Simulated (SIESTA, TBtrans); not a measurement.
# 5 atomic layers of GaAs(001), As-terminated, between Pd(100) leads (relaxed at zero bias, lead layers held): electron transport, first of a series, part 2 of 5

Aim: the trend of the conductance over a series that starts from 5 atomic layers of GaAs(001), As-terminated, between Pd(100) leads (relaxed at zero bias, lead layers held). The current runs along the third cell vector; the first and last atoms are layers of the leads.

SIESTA 5.4.2 and TBtrans 5.4.2; PBE, numerical atomic orbitals (DZP), PseudoDojo norm-conserving files converted to PSML; Green functions with half-infinite leads (the session's first sound run).

So far. Step 2 (Relaxing the channel): The path lists 4 of the run's 5 geometries; the energy of the last one is missing from the table. From the first geometry to the last the energy changes by -0.471 eV. Step 3 (The electrode): SIESTA lists orbital radii in bohr. The longest on the lead's atoms, 7.50 bohr, is 3.97 Å, so two such orbitals overlap up to 7.94 Å; the nearest atoms of layers two apart are 10.05 Å apart. The projectors of the pseudopotentials let the Hamiltonian reach a little farther than the overlap.

In doubt: a PseudoDojo file used here is known to give poor structures and forces, which bears on pressures, cells, forces and phonons.

**4. The junction at zero bias, 31 atoms, case layers 5**

This step: PBE, numerical atomic orbitals (DZP), PseudoDojo norm-conserving files converted to PSML; periodic run of the junction (SIESTA 5.4.2).

System of this step: 5 atomic layers of GaAs(001), As-terminated, between Pd(100) leads as built, then relaxed. The cell holds 31 atoms: 26 Pd, 3 As and 2 Ga. Cell: a = 3.940 Å, b = 3.940 Å, c = 33.125 Å, α = 90.0°, β = 90.0°, γ = 90.0°. Regions: left electrode layer, 8 atoms (8 Pd); scattering region, 15 atoms (10 Pd, 3 As and 2 Ga); right electrode layer, 8 atoms (8 Pd). The structure's axis is c.

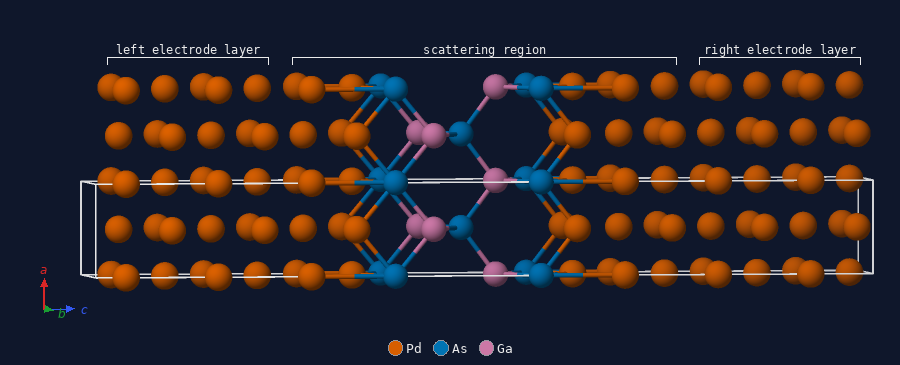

The cell of this step (palladium orange, arsenic blue, gallium pink). 2×1×1 cells are drawn. Some periodic images of atoms are drawn too.

The junction runs as a periodic cell, and its Hamiltonian is saved for the transmission.

The input, DEV.fdf:

```
SystemLabel DEV
NumberOfAtoms 31
NumberOfSpecies 3
%block ChemicalSpeciesLabel
  1 46 Pd
  2 33 As
  3 31 Ga
%endblock ChemicalSpeciesLabel
LatticeConstant 1.0 Ang
%block LatticeVectors
  3.940000 0.000000 0.000000
  0.000000 3.940000 0.000000
  0.000000 0.000000 33.124943
%endblock LatticeVectors
AtomicCoordinatesFormat Ang
%block AtomicCoordinatesAndAtomicSpecies
  0.000000 0.000000 0.985000 1
  1.970000 1.970000 0.985000 1
  1.970000 0.000000 2.955000 1
  0.000000 1.970000 2.955000 1
  0.000000 0.000000 4.925000 1
  1.970000 1.970000 4.925000 1
  1.970000 0.000000 6.895000 1
  0.000000 1.970000 6.895000 1
  0.000000 -0.000000 8.894626 1
  1.970000 1.970000 8.851846 1
  1.970000 0.000000 10.816961 1
  0.000000 1.970000 10.934837 1
  0.000000 0.000000 12.475234 2
  1.970000 -0.000000 14.100623 3
  1.970000 1.970000 15.578561 2
  -0.000000 1.970000 17.055749 3
  -0.000000 -0.000000 18.681321 2
  1.970000 0.000000 20.220633 1
  -0.000000 1.970000 20.337931 1
  0.000000 -0.000000 22.260767 1
  1.970000 1.970000 22.302811 1
  1.970000 0.000000 24.266859 1
  0.000000 1.970000 24.255044 1
  0.000000 0.000000 26.229943 1
  1.970000 1.970000 26.229943 1
  1.970000 0.000000 28.199943 1
  0.000000 1.970000 28.199943 1
  0.000000 0.000000 30.169943 1
  1.970000 1.970000 30.169943 1
  1.970000 0.000000 32.139943 1
  0.000000 1.970000 32.139943 1
%endblock AtomicCoordinatesAndAtomicSpecies
XC.Functional GGA
XC.Authors PBE
PAO.BasisSize DZP
PAO.EnergyShift 0.01 Ry
PAO.SplitNorm 0.15
Mesh.Cutoff 300 Ry
ElectronicTemperature 300 K
Spin non-polarized
MaxSCFIterations 200
SCF.MustConverge true
SCF.DM.Tolerance 0.0001
SCF.H.Tolerance 0.001 eV
SCF.Mixer.Method Pulay
SCF.Mixer.Weight 0.05
SCF.Mixer.History 10
WriteMullikenPop 1
%block kgrid.MonkhorstPack
  8 0 0 0.0
  0 8 0 0.0
  0 0 2 0.0
%endblock kgrid.MonkhorstPack
%block TS.Elecs
  Left
  Right
%endblock TS.Elecs
%block TS.Elec.Left
  HS ELEC.TSHS
  DM-init bulk
  chemical-potential Left
  semi-inf-direction -A3
  electrode-position 1
  bulk true
  Eta 0.0001 eV
  Out-of-core true
  tbt.Out-of-core false
%endblock TS.Elec.Left
%block TS.Elec.Right
  HS ELEC.TSHS
  DM-init bulk
  chemical-potential Right
  semi-inf-direction +A3
  electrode-position end -1
  bulk true
  Eta 0.0001 eV
  Out-of-core true
  tbt.Out-of-core false
%endblock TS.Elec.Right
%block TS.ChemPots
  Left
  Right
%endblock TS.ChemPots
%block TS.ChemPot.Left
  mu V/2
  contour.eq
    begin
      C-Left
      T-Left
    end
%endblock TS.ChemPot.Left
%block TS.Contour.C-Left
  part circle
  from -110.0 eV + V/2 to -10 kT + V/2
  points 40
  method g-legendre
%endblock TS.Contour.C-Left
%block TS.Contour.T-Left
  part tail
  from prev to inf
  points 10
  method g-fermi
%endblock TS.Contour.T-Left
%block TS.ChemPot.Right
  mu -V/2
  contour.eq
    begin
      C-Right
      T-Right
    end
%endblock TS.ChemPot.Right
%block TS.Contour.C-Right
  part circle
  from -110.0 eV - V/2 to -10 kT - V/2
  points 40
  method g-legendre
%endblock TS.Contour.C-Right
%block TS.Contour.T-Right
  part tail
  from prev to inf
  points 10
  method g-fermi
%endblock TS.Contour.T-Right
TS.Elecs.Neglect.Principal true
TS.Contours.Eq.Pole 2.5 eV
%block TS.Contours.nEq
  neq
%endblock TS.Contours.nEq
%block TS.Contour.nEq.neq
  part line
  from -|V|/2 - 5 kT to |V|/2 + 5 kT
  delta 0.02 eV
  method mid-rule
%endblock TS.Contour.nEq.neq
Diag.ParallelOverK true
SaveElectrostaticPotential true
DM.UseSaveDM true
SolutionMethod diagon
TS.HS.Save true
```

Run with:

```sh
> OMP_NUM_THREADS=1 mpirun -n 4 siesta DEV.fdf > s0.scf0.out
```

What it wrote:

```text
[set-up: chosen lines alone; mixer, timer, moment and ruler lines and repeats of a warning are left out throughout]
                           *  WELCOME TO SIESTA  *
reinit: Reading from file DEV.fdf
reinit: System Label: DEV
Semicore shell(s) with  8 electrons included in the valence for Pd
Semicore shell(s) with 10 electrons included in the valence for As
Semicore shell(s) with 10 electrons included in the valence for Ga
# WARNING: This information might be incomplete!
siesta: System type = bulk
initatomlists: Number of atoms, orbitals, and projectors:     31   584   558
redata: Spin configuration                          = none
redata: Mesh Cutoff                                 =   300.0000 Ry
redata: Max. number of SCF Iter                     =      200
Total number of electrons:   539.000000
siesta: k-grid: Number of k-points = 77
Attempting to read DM from file... Failed...
InitMesh: MESH = 48 x 48 x 360 = 829440
InitMesh: Mesh cutoff (required, used) =   300.000   326.435 Ry
[...]
iscf     Eharris(eV)        E_KS(eV)     FreeEng(eV)     dDmax    Ef(eV) dHmax(eV)
   scf:    1  -108195.368414  -108532.592493  -108532.712876  0.927878 -4.779008 72.027236
   scf:    2   -86478.700655  -101747.239443  -101747.300032  1.629559 -3.259472576.921233
   scf:    3  -106344.286448  -108416.967594  -108417.062825  1.464305 -4.433765 88.122684
   scf:    4  -108611.025501  -108642.161212  -108642.280197  0.201396 -4.663688  8.272416
   scf:    5  -108639.786509  -108642.187532  -108642.306723  0.013186 -4.668319  9.464638
   scf:    6  -108557.052553  -108618.558282  -108618.685605  0.095185 -4.735095 28.213020
   scf:    7  -108649.807826  -108646.009128  -108646.131943  0.051886 -4.728946  6.641465
   scf:    8  -108647.604787  -108647.036771  -108647.163313  0.033303 -4.806418  4.251549
   scf:    9  -108606.508870  -108632.999624  -108633.131804  0.086079 -4.966781 22.935829
   scf:   10  -108618.269762  -108626.266470  -108626.399701  0.035306 -5.036121 27.081096
   scf:   11  -108655.536850  -108645.254379  -108645.386440  0.036491 -5.061177  9.002417
   scf:   12  -108649.314628  -108647.750285  -108647.881234  0.016416 -5.079727  4.890296
   scf:   13  -108648.666879  -108648.334087  -108648.464386  0.011972 -5.088769  2.599975
   scf:   14  -108648.501760  -108648.475592  -108648.605787  0.007491 -5.090541  0.566323
   scf:   15  -108648.477914  -108648.480690  -108648.611198  0.007887 -5.092614  0.305076
   scf:   16  -108648.486758  -108648.484784  -108648.616021  0.010275 -5.094350  0.317480
   scf:   17  -108648.485785  -108648.487006  -108648.618702  0.003437 -5.094830  0.118958
   scf:   18  -108648.487104  -108648.487107  -108648.618858  0.000588 -5.094621  0.111693
   scf:   19  -108648.487259  -108648.487222  -108648.619043  0.000785 -5.094668  0.089009
   scf:   20  -108648.487258  -108648.487251  -108648.619133  0.000365 -5.094681  0.064138
   scf:   21  -108648.487273  -108648.487281  -108648.619199  0.000332 -5.094767  0.040238
   scf:   22  -108648.487282  -108648.487295  -108648.619240  0.000214 -5.094770  0.035526
   scf:   23  -108648.487228  -108648.487267  -108648.619297  0.000544 -5.094957  0.012343
   scf:   24  -108648.487174  -108648.487224  -108648.619312  0.000375 -5.095115  0.004008
   scf:   25  -108648.487214  -108648.487219  -108648.619313  0.000025 -5.095113  0.003897
   scf:   26  -108648.487202  -108648.487211  -108648.619315  0.000088 -5.095092  0.003736
   scf:   27  -108648.487214  -108648.487213  -108648.619314  0.000050 -5.095100  0.003809
   scf:   28  -108648.487194  -108648.487203  -108648.619316  0.000101 -5.095066  0.003399
   scf:   29  -108648.487185  -108648.487194  -108648.619317  0.000069 -5.095031  0.003009
   scf:   30  -108648.487187  -108648.487191  -108648.619317  0.000018 -5.095028  0.002924
   scf:   31  -108648.487182  -108648.487186  -108648.619317  0.000019 -5.095030  0.001762
   scf:   32  -108648.487181  -108648.487184  -108648.619317  0.000014 -5.095037  0.003061
   scf:   33  -108648.487177  -108648.487180  -108648.619317  0.000015 -5.095042  0.002276
   scf:   34  -108648.487168  -108648.487174  -108648.619317  0.000027 -5.095050  0.000779
SCF Convergence by DM+H criterion
max |DM_out - DM_in|         :     0.0000274706
max |H_out - H_in|      (eV) :     0.0007789216
SCF cycle converged after 34 iterations
[...]
siesta: E_KS(eV) =          -108648.4872
[...]
Max    0.204027    constrained
[...]
siesta: Final energy (eV):
siesta:  Band Struct. =  -17028.289354
siesta:       Kinetic =   41752.777395
siesta:       Hartree =   65908.557049
siesta:         Edftu =       0.000000
siesta:       Eso     =       0.000000
siesta:    Ext. field =       0.000000
siesta:         Exch. =  -17032.274366
siesta:         Corr. =   -1007.341289
siesta:     Bulk bias =       0.000000
siesta:   Exch.-corr. =  -18039.615655
siesta:  Ion-electron = -176183.205208
siesta:       Ion-ion =  -22087.000756
siesta:       Ekinion =       0.000000
siesta: D3 dispersion =       0.000000
siesta:         Total = -108648.487174
siesta:         Fermi =      -5.095050
siesta: Atomic forces (eV/Ang):
siesta:      1   -0.000000    0.000000    0.015592
siesta:      2   -0.000000   -0.000000    0.017551
siesta:      3    0.000000   -0.000000   -0.000190
siesta:      4    0.000000   -0.000000    0.008415
siesta:      5   -0.000000   -0.000000   -0.060277
siesta:      6    0.000000    0.000000    0.018991
siesta:      7    0.000000   -0.000000    0.037475
siesta:      8   -0.000000   -0.000000   -0.046144
siesta:      9    0.000000   -0.000000   -0.009621
siesta:     10   -0.000000   -0.000000    0.019603
siesta:     11    0.000000   -0.000000   -0.076031
siesta:     12    0.000000    0.000000   -0.021521
siesta:     13    0.000000   -0.000000    0.051636
siesta:     14   -0.000000   -0.000000   -0.197256
siesta:     15   -0.000000   -0.000000   -0.003843
siesta:     16   -0.000000   -0.000000    0.204027
siesta:     17    0.000000   -0.000000   -0.056089
siesta:     18   -0.000000   -0.000000    0.034477
siesta:     19   -0.000000   -0.000000    0.079829
siesta:     20   -0.000000    0.000000    0.015065
siesta:     21   -0.000000    0.000000   -0.021325
siesta:     22    0.000000   -0.000000   -0.009064
siesta:     23    0.000000    0.000000    0.009954
siesta:     24   -0.000000   -0.000000    0.062829
siesta:     25    0.000000   -0.000000   -0.016614
siesta:     26   -0.000000    0.000000   -0.012336
siesta:     27    0.000000   -0.000000   -0.001735
siesta:     28    0.000000   -0.000000   -0.005354
siesta:     29   -0.000000   -0.000000   -0.007418
siesta:     30   -0.000000    0.000000   -0.009510
siesta:     31    0.000000   -0.000000   -0.003798
siesta: ----------------------------------------
siesta:    Tot    0.000000   -0.000000    0.017320
[...]
WARNING: BASIS_ENTHALPY and BASIS_HARRIS_ENTHALPY files are deprecated. They will be removed in future releases.
[...]
Mulliken Atomic Populations:
Atom #   charge [q] valence [e]  Species
     1     0.000044   17.999956  Pd
     2    -0.001261   18.001261  Pd
     3     0.000551   17.999449  Pd
     4     0.001690   17.998310  Pd
     5     0.000458   17.999542  Pd
     6     0.000970   17.999030  Pd
     7    -0.000415   18.000415  Pd
     8     0.007869   17.992131  Pd
     9    -0.088926   18.088926  Pd
    10     0.003554   17.996446  Pd
    11     0.030836   17.969164  Pd
    12    -0.085978   18.085978  Pd
    13     0.287026   14.712974  As
    14    -0.459974   13.459974  Ga
    15     0.606877   14.393123  As
    16    -0.459974   13.459974  Ga
    17     0.286694   14.713306  As
    18    -0.085302   18.085302  Pd
    19     0.030122   17.969878  Pd
    20    -0.088942   18.088942  Pd
    21     0.003447   17.996553  Pd
    22     0.008273   17.991727  Pd
    23     0.000496   17.999504  Pd
    24    -0.000815   18.000815  Pd
    25    -0.000268   18.000268  Pd
    26     0.002333   17.997667  Pd
    27     0.002022   17.997978  Pd
    28    -0.000540   18.000540  Pd
    29    -0.001821   18.001821  Pd
    30     0.000442   17.999558  Pd
    31     0.000513   17.999487  Pd
--------------------
 Total    -0.000000
[...]
Job completed
Job completed
```

The job ended after 11 min (4 MPI ranks of Arm Neoverse V1, shared host; peak memory 1.6 GiB).

This step gave:

* free energy: -108648.6193 eV
* Fermi energy: -5.095 eV
* orbitals: 584
* lead step: 0.01212 eV

This run is periodic; the leads' self-energies come in only at the next step. Counted from each run's Fermi level, the end layer's on-site energies lie 0.012 eV from those of the bulk electrode, a small step on average.

**5. Transmission at zero bias, 31 atoms, case layers 5**

This step: PBE, numerical atomic orbitals (DZP), PseudoDojo norm-conserving files converted to PSML; Hamiltonian of the periodic cell between leads' self-energies (TBtrans 5.4.2).

T(E) comes from the Green function of the saved Hamiltonian with both leads attached, energy by energy.

The input, TBT.fdf:

```
TS.Voltage 0 eV
TBT.HS DEV.TSHS
%block TBT.k
  14 0 0 0.0
  0 14 0 0.0
  0 0 1 0.0
%endblock TBT.k
%block TBT.Contour.line
  from -1.02 eV to 1.02 eV
  delta 0.04 eV
  method mid-rule
%endblock TBT.Contour.line
TBT.T.Bulk true
TBT.DOS.Gf true
TBT.T.Eig 0
TBT.Elecs.Eta 0.0001 eV
%include DEV.fdf
```

Run with:

```sh
> OMP_NUM_THREADS=1 mpirun -n 4 tbtrans TBT.fdf > s0.tbt0.out
```

What it wrote:

```text
[set-up: chosen lines alone; mixer, timer, moment and ruler lines and repeats of a warning are left out throughout]
                           *  WELCOME TO TBtrans  *
reinit: Reading from file TBT.fdf
reinit: System Label: DEV
tbt: Number of transport k-points = 100
tbt: Electronic temperature (reference)             =  300.0000 K
tbt: No applied bias
tbt:           >> Electrodes <<
tbt: >> Left
tbt:   Chemical shift                               =    0.000000 eV
tbt:   Electronic temperature                       =  300.000000 K
tbt:   Electrode self-energy imaginary Eta          =  0.1000E-03 eV
tbt: >> Right
tbt:   Chemical shift                               =    0.000000 eV
tbt:   Electronic temperature                       =  300.000000 K
tbt:   Electrode self-energy imaginary Eta          =  0.1000E-03 eV
ts:              >> TBtrans contour <<
 Left principal cell is perfect!
 Right principal cell is perfect!
Region (15): [A]-device
  [ 9 -- 23 ]
  [ 1 -- 8 ]
  [ 9 -- 14 ]
  [ 24 -- 31 ]
  [ 17 -- 23 ]
Region (3): [TRI] device region
tbt: [memory] sum of electrode and sparse: 14.370 MB
tbt: Estimated file size of DEV.TBT.nc: 11.430 MB
[...]
Currents (ensure entire Fermi function window):
Left -> Right, V [V] / I [A]:  0.00000     V /  0.00000     A
Left -> Right, V [V] / P [W]:  0.00000     V /  0.00000     W
```

The job ended after 8 min (4 MPI ranks; peak memory 0.24 GiB).

Numbers from this step:

| Property | Result |
| --- | --- |
| transmission at the Fermi level | 0.4069 |
| open channels of the lead | 3.163 |
| conductance | 0.4126 G₀ |
| conductance per area | 2.06e14 S/m² |
| thermopower | 8.554 μV/K |

One spin. Table of transmission by energy, zero at the Fermi level:

| energy (eV) | transmission |
| --- | --- |
| -1.000 | 0.422 |
| -0.800 | 0.515 |
| -0.760 | 0.531 |
| -0.600 | 0.597 |
| -0.400 | 0.546 |
| -0.200 | 0.459 |
| 0.000 | 0.407 |
| 0.200 | 0.254 |
| 0.400 | 0.329 |
| 0.600 | 0.343 |
| 0.640 | 0.362 |
| 0.800 | 0.341 |
| 1.000 | 0.391 |

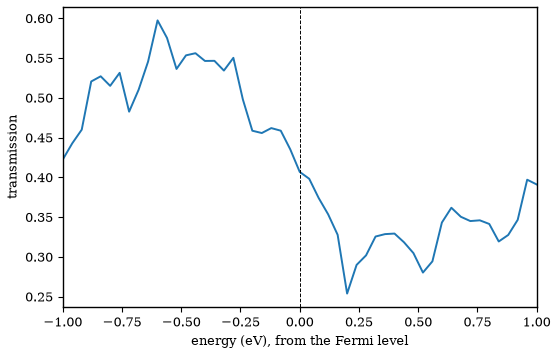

Transmission against energy.

At the mean Fermi level; k in fractions of b1, b2. Transmission by k, the first 40 of 100 rows:

| k1 | k2 | weight | t |
| --- | --- | --- | --- |
| -0.4286 | 0 | 0.0102 | 0.8607 |
| -0.3571 | 0 | 0.0102 | 0.8224 |
| -0.2857 | 0 | 0.0102 | 0.5778 |
| -0.2143 | 0 | 0.0102 | 0.1184 |
| -0.1429 | 0 | 0.0102 | 0.598 |
| -0.07143 | 0 | 0.0102 | 1.119 |
| 0 | 0 | 0.005102 | 1.147 |
| 0.5 | 0 | 0.005102 | 0.8446 |
| -0.4286 | 0.07143 | 0.0102 | 1.096 |
| -0.3571 | 0.07143 | 0.0102 | 0.7188 |
| -0.2857 | 0.07143 | 0.0102 | 0.6584 |
| -0.2143 | 0.07143 | 0.0102 | 0.385 |
| -0.1429 | 0.07143 | 0.0102 | 0.06109 |
| -0.07143 | 0.07143 | 0.0102 | 0.9867 |
| 0 | 0.07143 | 0.0102 | 1.134 |
| 0.07143 | 0.07143 | 0.0102 | 0.9867 |
| 0.1429 | 0.07143 | 0.0102 | 0.06109 |
| 0.2143 | 0.07143 | 0.0102 | 0.385 |
| 0.2857 | 0.07143 | 0.0102 | 0.6584 |
| 0.3571 | 0.07143 | 0.0102 | 0.7188 |
| 0.4286 | 0.07143 | 0.0102 | 1.096 |
| 0.5 | 0.07143 | 0.0102 | 1.091 |
| -0.4286 | 0.1429 | 0.0102 | 0.275 |
| -0.3571 | 0.1429 | 0.0102 | 0.2787 |
| -0.2857 | 0.1429 | 0.0102 | 0.6222 |
| -0.2143 | 0.1429 | 0.0102 | 0.9041 |
| -0.1429 | 0.1429 | 0.0102 | 0.3941 |
| -0.07143 | 0.1429 | 0.0102 | 0.1205 |
| 0 | 0.1429 | 0.0102 | 0.6151 |
| 0.07143 | 0.1429 | 0.0102 | 0.1205 |
| 0.1429 | 0.1429 | 0.0102 | 0.3941 |
| 0.2143 | 0.1429 | 0.0102 | 0.9041 |
| 0.2857 | 0.1429 | 0.0102 | 0.6222 |
| 0.3571 | 0.1429 | 0.0102 | 0.2787 |
| 0.4286 | 0.1429 | 0.0102 | 0.275 |
| 0.5 | 0.1429 | 0.0102 | 0.3994 |
| -0.4286 | 0.2143 | 0.0102 | 0.06509 |
| -0.3571 | 0.2143 | 0.0102 | 0.03306 |
| -0.2857 | 0.2143 | 0.0102 | 0.2689 |
| -0.2143 | 0.2143 | 0.0102 | 0.9176 |

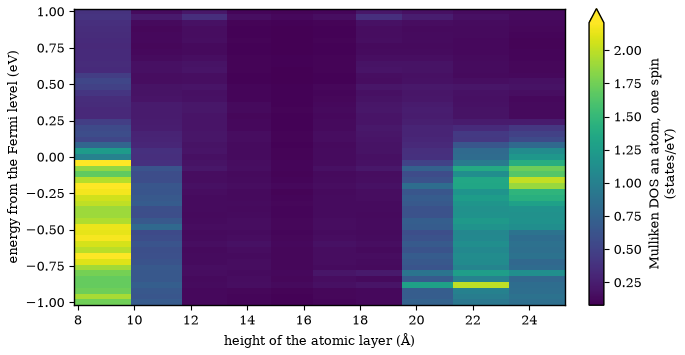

Mulliken DOS an atom, one spin over height of the atomic layer and energy from the Fermi level.

One spin. Table of open channels of the lead by energy, zero at the Fermi level:

| energy (eV) | open channels of the lead |
| --- | --- |
| -1.000 | 4.45 |
| -0.880 | 4.36 |
| -0.760 | 4.40 |
| -0.640 | 4.51 |
| -0.520 | 4.45 |
| -0.400 | 4.77 |
| -0.280 | 4.79 |
| -0.160 | 4.95 |
| -0.040 | 3.65 |
| 0.000 | 3.16 |
| 0.040 | 2.69 |
| 0.160 | 1.98 |
| 0.280 | 1.19 |
| 0.400 | 1.23 |
| 0.520 | 1.31 |
| 0.640 | 1.33 |
| 0.760 | 1.33 |
| 0.880 | 1.45 |
| 1.000 | 1.45 |

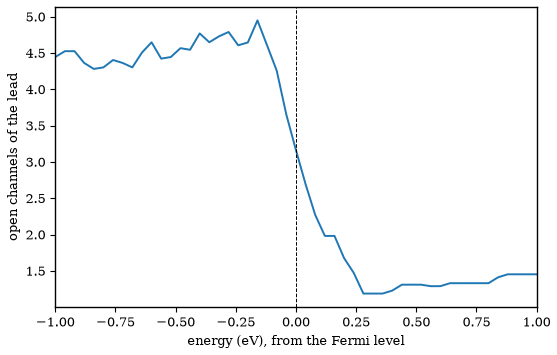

Open channels of the lead against energy.

One spin; device region. Density of states, device against energy, zero at the Fermi level; read off at these points:

| energy (eV) | density of states, device (states/eV) |
| --- | --- |
| -1.000 | 10.4 |
| -0.880 | 13.8 |
| -0.800 | 12.2 |
| -0.760 | 10.8 |
| -0.680 | 13.9 |
| -0.640 | 10.9 |
| -0.520 | 11.1 |
| -0.400 | 11.5 |
| -0.280 | 12.8 |
| -0.200 | 14.7 |
| -0.160 | 13.7 |
| -0.040 | 16.2 |
| 0.000 | 8.28 |
| 0.040 | 8.55 |
| 0.160 | 4.90 |
| 0.280 | 2.93 |
| 0.400 | 2.73 |
| 0.520 | 2.90 |
| 0.640 | 2.54 |
| 0.760 | 2.14 |
| 0.880 | 2.28 |
| 1.000 | 2.66 |

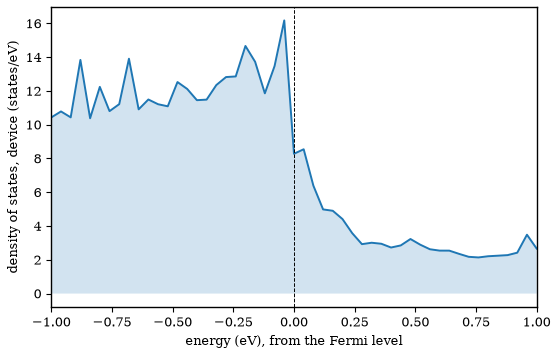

Density of states, device against energy.

The conductance is 0.413 G0. The layers next to the electrodes carry up to 3.1 times the density of states of their neighbours, as a mean over the energy window, which a clean join to the bulk electrodes would not give, so these densities of states aren't the junction's own. In two junctions of this kind that were run again with their own Hamiltonian in the electrode layers, the excess vanished and the conductance moved by 4 and 5 % (one of them with a smaller broadening too); single k-points can move more. By hand: With G0 = 2e²/h = 77.48 µS, G = 0.413 × 77.48 µS = 32.0 µS, a resistance of 31.3 kΩ a cell. Mott's formula S = −(π²k²T/3e) d ln T/dE has the factor 7.33 µV/K × eV at 300 K; T(−0.05 eV) = 0.4412 and T(+0.05 eV) = 0.3922 give a slope of -1.18 per eV and S ≈ 8.62 µV/K, against 8.55 from the full integral. Per area that is a resistance of 0.00486 Ω µm², or 4.23 fΩ m² once the contact resistance of the lead's 3.189 channels (thermal mean) is taken off.

(Continued in part 3 of 5.)

[Logs are printed without paths, hosts, clocks, repeated set-up lines and the standing remarks that a program may print on its own settings, such as how far it seeks lower states.]

[Hosts, paths, dates, database ids (printed as entryN), source tags and the programs' standing remarks are cut or masked in the printed files.]

[The hand estimate by Mott's formula is printed only where it lies within 25 % of the full integral.]
